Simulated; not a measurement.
# Single-point calculation of ZrS2

- system: ZrS2 (slab, 3 atoms in the cell)
- method: DFT PBE, scalar-relativistic, plane waves, PAW, no spin polarisation

Figures and captions count atoms from 1; the log counts them from 0 in places.

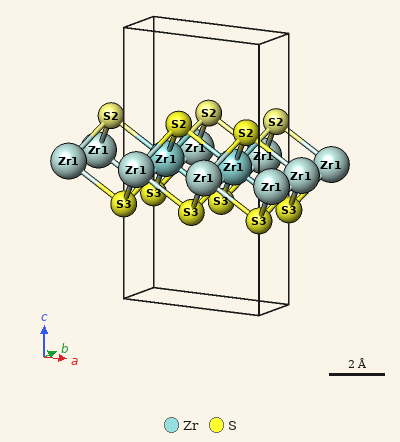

Fig. 1: The structure (ball-and-stick view of the 2 × 1 repeat of the cell, with the vacuum cut short, seen slightly off an axis; neighbours outside the cell are drawn fainter; atoms are numbered from 1 in the order of the input). An atom can appear more than once, as a periodic image. Near neighbours in the periodic cell (some may lie outside the picture): Zr has 6 S at 2.60 Å; S has 3 Zr at 2.60 Å.

Input
```yaml
crystal:
  lattice:
    - [3.67164, 0.0, 0.0]
    - [-1.83582, 3.179734, 0.0]
    - [0.0, 0.0, 18.0]
  atoms:
    - { symbol: Zr, position: [0.33333333, 0.66666667, 0.5] }
    - { symbol: S, position: [0.66666667, 0.33333333, 0.58401883] }
    - { symbol: S, position: [0.0, 0.0, 0.41598117] }
  periodic: [true, true, false]
basis:
  ecutwfc: 420
kpoints:
  mp_grid: { grid: [6, 6, 1] }
hamiltonian:
  xc: pbe
scf:
  occupations: { method: gaussian, width: 0.1 }
output:
  forces: true
  stress: true
  eigenvalues: true
```

Machine: 4 threads of Intel Xeon (Granite Rapids), 32 GiB of memory available, shared host.

Command:
```bash
dft run input.yaml --threads 4 --pin off --max-ram 11264MiB --backend cpu --events-out ev --progress --plain --runs-dir out
```

What the program printed
```
Warning: crystal.periodic: the lattice vector that does not repeat stood 0.000° off the slab's normal, 18.000 Å along it as the deck builds it. The run solves the slab on a vector along the normal, 29.849 Å long, with every atom where it was (on the deck's vector they left 14.98 Å outside them, and the widest stretch free of ions among them is 1.51 Å). A fractional position that the run reports is one of the run's cell, which starts as this one, and not of the deck's: it goes into a deck with that cell's vectors. The slab on that cell runs as it stands in a deck that lists each atom with its symbol and moment, types crystal.periodic and leaves out crystal.checkpoint, crystal.saddle_side, crystal.structure_sha256, crystal.space_group, crystal.setting, crystal.reduce_to_primitive, crystal.supercell, crystal.defects and each atom's wyckoff. Where those keys changed the vectors of the plane, lay the indices of each lattice_plane and lattice_line anew on these rows. Along the normal they count this vector already. An outside_sphere can name other atoms there (type this run's as sites). In the order of the run's atom list the slab is: crystal.lattice: [[3.67164, 0.0, 0.0], [-1.83582, 3.179734, 0.0], [0.0, -0.0, 29.84935576]]; position: [0.3333333299999999, 0.6666666699999999, 0.30151404513931124]; position: [0.6666666699999999, 0.3333333299999999, 0.35217975974165544]; position: [0.0, 0.0, 0.25084833053696703];
crystal.periodic: the lattice vector that does not repeat stood 0.000° off the slab's normal, 18.000 Å along it as the deck builds it. The run solves the slab on a vector along the normal, 29.849 Å long, with every atom where it was (on the deck's vector they left 14.98 Å outside them, and the widest stretch free of ions among them is 1.51 Å). A fractional position that the run reports is one of the run's cell, which starts as this one, and not of the deck's: it goes into a deck with that cell's vectors. The slab on that cell runs as it stands in a deck that lists each atom with its symbol and moment, types crystal.periodic and leaves out crystal.checkpoint, crystal.saddle_side, crystal.structure_sha256, crystal.space_group, crystal.setting, crystal.reduce_to_primitive, crystal.supercell, crystal.defects and each atom's wyckoff. Where those keys changed the vectors of the plane, lay the indices of each lattice_plane and lattice_line anew on these rows. Along the normal they count this vector already. An outside_sphere can name other atoms there (type this run's as sites). In the order of the run's atom list the slab is: crystal.lattice: [[3.67164, 0.0, 0.0], [-1.83582, 3.179734, 0.0], [0.0, -0.0, 29.84935576]]; position: [0.3333333299999999, 0.6666666699999999, 0.30151404513931124]; position: [0.6666666699999999, 0.3333333299999999, 0.35217975974165544]; position: [0.0, 0.0, 0.25084833053696703];
Engine: dft, x86_64-unknown-linux-gnu
Pseudopotentials: kind: paw
Pseudopotential: Zr, paw, valence charge 12, recommended cutoff 420 eV (normal), Zr.paw
Pseudopotential: S, paw, valence charge 6, recommended cutoff 420 eV (normal), S.paw
Functional definition: PBE
  parameter kappa = 0.804
  parameter beta = 0.06672455060314922
  exchange = pbe_x(kappa = kappa, mu = beta*pi^2/3)
  correlation = pbe_c(beta = beta)
Crystal: 3 atoms, lattice volume = 348.486 Å³
Basis set: ecut = 420 eV, 6795 PW (Γ), exchange–correlation on 50×50×400 points (8 copies of the dense FFT grid, shifted against one another)
Bands: 16, of which v1, the nominal top of the filled ones, is band 12 counted from 1 (11 counted from 0)
Symmetry: 12 space group operations
Space group: P-3m1 (ITA 164), of the structure as read, at distance tolerance 7.0e-5 Å
k-points: 7 of 36
Non-local potential: Zr, projectors of the file, l = 0: 3, l = 1: 2, l = 2: 2, l = 3: 2
Non-local potential: S, projectors of the file, l = 0: 2, l = 1: 2, l = 2: 2
PAW form: soft (Blöchl's): semilocal exchange-correlation on the pseudo side does not see the compensation charge
PAW one-centre angular grid: Zr, 590 points (default); XC on 64 Gauss nodes
PAW one-centre angular grid: S, 110 points (default); XC on 64 Gauss nodes
Initial density: superposition of atomic densities (neutral atoms: chi_scale 0, normalization atom), corrected by the library's trained network
Initial wavefunctions: pseudopotential atomic-orbital guess
Functional: x = pbe(κ = 0.804, μ = 0.2195149727645171), c = pbe(β = 0.06672455060314922)
SCF iter   1: F=—  HF=-5992.597038 eV  |F-HF|=—  |Δ(HF+E_count)|=         —  Δρ=5.23e-4  dr2=2.21e-3  ethr=1.77e-3  ⟨swp⟩=10.4  Hψ=928  notcnv=0
preconditioner: auto → none  [insulator: Δε(μ)=0.972 eV  Ē_g=7.560 eV  σ=0.100 eV  W_gap=1.00  n_scr=16 (ndim 8)  ℏωp=8.0 eV  f_vac=0.770  D(μ)=0.00/eV (n_scr^D=0)  ε∞_Penn≈2.1]
SCF iter   2: F=—  HF=-5992.597071 eV  |F-HF|=—  |Δ(HF+E_count)|=   3.31e-5  Δρ=4.19e-4  dr2=1.88e-3  ethr=9.19e-6  ⟨swp⟩=3.4  Hψ=295  notcnv=0
SCF iter   3: F=—  HF=-5992.597094 eV  |F-HF|=—  |Δ(HF+E_count)|=   2.34e-5  Δρ=2.46e-4  dr2=5.21e-4  ethr=7.82e-6  ⟨swp⟩=2.0  Hψ=153  notcnv=0
SCF iter   4: F=—  HF=-5992.597356 eV  |F-HF|=—  |Δ(HF+E_count)|=   2.62e-4  Δρ=1.02e-4  dr2=5.59e-5  ethr=2.17e-6  ⟨swp⟩=2.9  Hψ=176  notcnv=0
SCF iter   5: F=—  HF=-5992.597580 eV  |F-HF|=—  |Δ(HF+E_count)|=   2.23e-4  Δρ=3.13e-5  dr2=4.20e-6  ethr=2.33e-7  ⟨swp⟩=3.3  Hψ=203  notcnv=0
SCF iter   6: F=—  HF=-5992.597646 eV  |F-HF|=—  |Δ(HF+E_count)|=   6.65e-5  Δρ=4.83e-6  dr2=1.06e-7  ethr=1.75e-8  ⟨swp⟩=3.3  Hψ=234  notcnv=0
SCF iter   7: F=-5992.597647 eV  HF=-5992.597647 eV  |F-HF|=1.66e-8  |Δ(HF+E_count)|=   7.07e-7  Δρ=7.76e-7  dr2=1.02e-9  ethr=4.17e-10  ⟨swp⟩=12.1  Hψ=795  notcnv=0
SCF 1 converged in 7 iterations: F = -5992.597647 eV  dr2 = 1.02e-9
  greatest PAW one-centre occupation: 0.995 electrons in one spin orbital (limit 2), on the Zr atom at site 0 (counted from 0), in its partial waves of l = 0
SCF converged after 7 iterations
Free energy (F): -5992.597647 eV
Harris-Foulkes:  -5992.597647 eV  (|F-HF|=1.66e-8)
Internal energy: -5992.597647 eV  (E = F + TS)
E sigma→0 (E₀):  -5992.597647 eV
Fermi energy:    -5.923125 eV
--- Per-component energies (eV) ---
  E_band       = -485.651446
  E_kinetic    = 543.579164
  E_local      = -28135.553311  (includes V_loc(G=0)·N_el)
  E_nonlocal   = 134.457057
  E_hartree    = 13713.153415
  E_xc         = -355.705724
  E_vxc        = -365.376679  (∫ρ·V_xc dr)
  E_paw        = -4153.683724  (= ΣΔE_a)
  E_vpaw       = -89.066953  (= ΣTr[D̂ρ^β])
  E_aug_tail   = 0.000027  (compensation charges beyond the density's cutoff)
  E_ewald      = 12261.155448
  E_smearing   = -0.000000  (= −TS)
  E_closure    = 0.000000  (closes the sum)
  Σ components = -5992.597647   (vs F -5992.597647, Δ=0.00e0)
--- Forces (eV/Å), atoms counted from 1 ---
  atom   1  Zr     0.00000000     0.00000000     0.00000000
  atom   2  S      0.00000000    -0.00000000    -0.63028517
  atom   3  S      0.00000000     0.00000000     0.63028517
  max |Σ_I F_I| component: 4.21e-30 eV/Å
--- 2D stress c σ (N/m, compression-positive) ---
       -0.962994       0.000000       0.000000
        0.000000      -0.962994       0.000000
        0.000000       0.000000       0.000000
  P = ½ c Tr σ = -0.9630 N/m
--- Band table (eV; the first three rows and the last of 7) ---
  k-point 0: bands = ["-55.4527", "-33.4796", "-33.3418", "-33.3418", "-18.7168", "-17.7067", "-10.1104", "-8.8194", "-8.8194", "-7.3251", "-6.4081", "-6.4081", "-4.7623", "-4.7623", "-4.0671", "-1.5198"]
  k-point 1: bands = ["-55.4482", "-33.4664", "-33.4035", "-33.3552", "-18.4645", "-17.7227", "-9.7820", "-9.2842", "-8.6919", "-7.7800", "-6.9493", "-6.9337", "-4.8114", "-4.0805", "-3.6809", "-2.1408"]
  k-point 2: bands = ["-55.4392", "-33.5250", "-33.4391", "-33.3821", "-17.9901", "-17.6735", "-9.9264", "-9.3482", "-8.7704", "-8.6210", "-7.3123", "-7.3028", "-5.2407", "-3.3617", "-3.0996", "-1.4263"]
  k-point 6: bands = ["-55.4325", "-33.5087", "-33.5087", "-33.4196", "-17.6145", "-17.6145", "-9.5495", "-9.5495", "-9.4449", "-8.2579", "-8.2579", "-8.0227", "-3.9681", "-3.4273", "-3.4273", "-1.2893"]
```

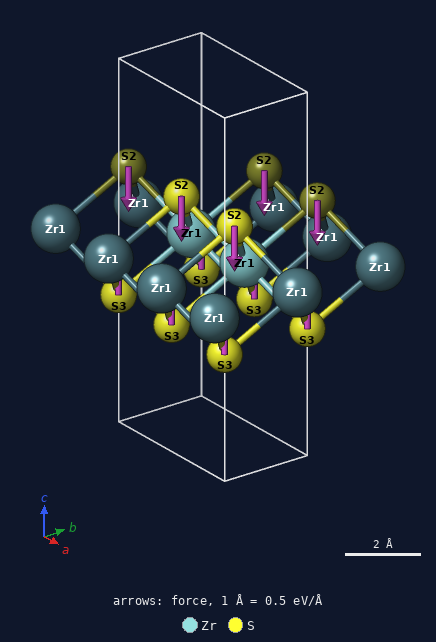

Fig. 2: Forces on the atoms as pink arrows (ball-and-stick view of the 2 × 1 repeat of the cell, with the vacuum cut short, seen slightly off an axis; neighbours outside the cell are drawn fainter; atoms are numbered from 1 in the order of the input). The largest act on S2, S3 (0.63 eV/Å). The geometry is not a stationary point of this energy.

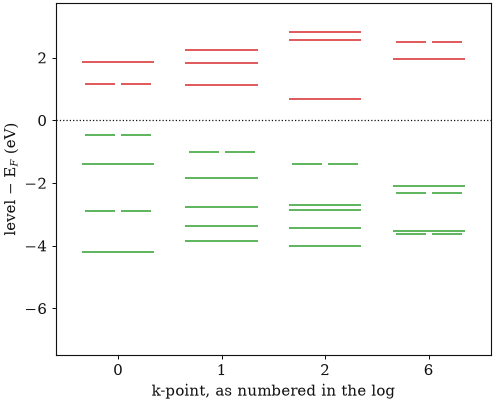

Fig. 3: Kohn–Sham levels near the Fermi level (dotted) at the few k-points that the log prints; levels within 0.02 eV of each other stand side by side. Among these points the highest filled and lowest empty levels are 1.17 eV apart; the gap on the full mesh, 0.97 eV, has an edge at a point that isn't printed.

Summary

| quantity | value |
| --- | --- |
| outcome | converged |
| electrons treated | 24 |
| free energy | −5992.5976 eV |
| Fermi energy | −5.923 eV |
| gap on the k-point mesh | 0.97 eV |
| largest force (length of the vector) | 0.630 eV/Å |
| wall time | 1 s (CPU time 3.1 s) |
| peak memory | 0.64 GiB |
